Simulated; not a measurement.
Input file:

```
crystal:
  periodic: [false, false, false]
  atoms:
    - {symbol: C, position_ang: [0.971457, 4.451142, 1.018204]}
    - {symbol: C, position_ang: [-1.109315, 0.456468, 0.080560]}
    - {symbol: C, position_ang: [-1.032113, -0.406367, -1.205387]}
    - {symbol: C, position_ang: [0.424496, -0.524851, -1.727885]}
    - {symbol: C, position_ang: [1.095630, 0.865894, -1.866909]}
    - {symbol: Al, position_ang: [0.291118, 1.782900, -0.320111]}
    - {symbol: O, position_ang: [0.682845, 3.234286, 0.427356]}
    - {symbol: H, position_ang: [0.066995, 4.917445, 1.453429]}
    - {symbol: H, position_ang: [1.707830, 4.334548, 1.835598]}
    - {symbol: H, position_ang: [1.398624, 5.166112, 0.289410]}
    - {symbol: H, position_ang: [-0.823600, -0.145799, 0.964751]}
    - {symbol: H, position_ang: [-2.126436, 0.829478, 0.280754]}
    - {symbol: H, position_ang: [-1.458114, -1.414677, -1.056868]}
    - {symbol: H, position_ang: [-1.645141, 0.067613, -1.995511]}
    - {symbol: H, position_ang: [0.435476, -1.089822, -2.677060]}
    - {symbol: H, position_ang: [1.002114, -1.134029, -1.006717]}
    - {symbol: H, position_ang: [2.194641, 0.804092, -1.911956]}
    - {symbol: H, position_ang: [0.776305, 1.353479, -2.808450]}
basis:
  gaussian:
    orbitals: def2-SVPD
hamiltonian:
  xc: pbe0
output: {forces: true, orbitals: {seedname: orbitals}}
```

Command:

```sh
dft run input.yaml --threads 4 --pin off --max-ram 7830MiB --events-out events.jsonl --progress --plain --runs-dir runs
```

Geometry: B3LYP/def2-SVP.

Method: isolated molecule in a Gaussian basis; Kohn-Sham density functional theory, functional PBE0.

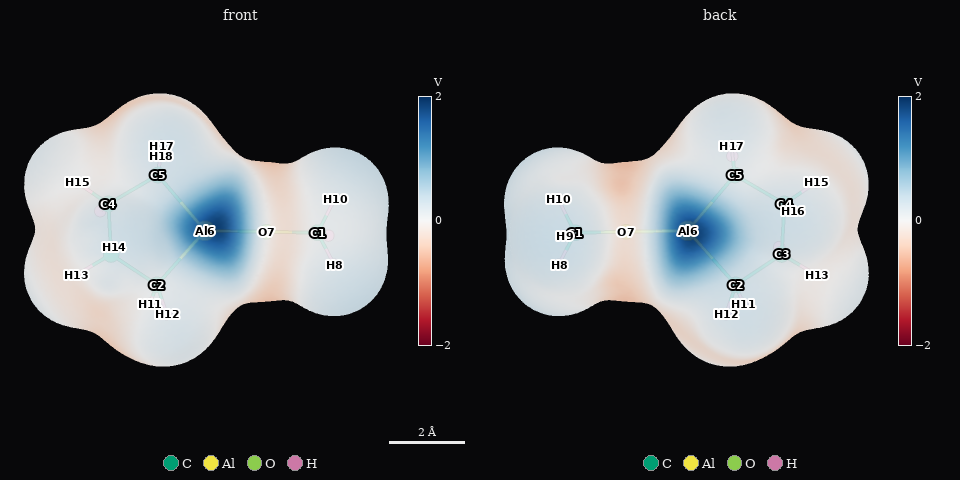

C5H11AlO. The molecular electrostatic potential painted on the density surface at 0.001 e/bohr³, seen from the front and from behind; red is negative and blue positive.

Where is the surface potential most negative and most positive?

Answer. The most negative region (about −0.5 V) lies over C1 and O7, the most positive (about +1.8 V) over Al6.

How polar is the molecule by this calculation?

Answer. Its dipole moment is 0.72 D.

The run behind this (18 atoms in its input) took 7.5 s of wall time on 4 threads of Arm Neoverse V1. The host was shared with other jobs. The program was a development build.
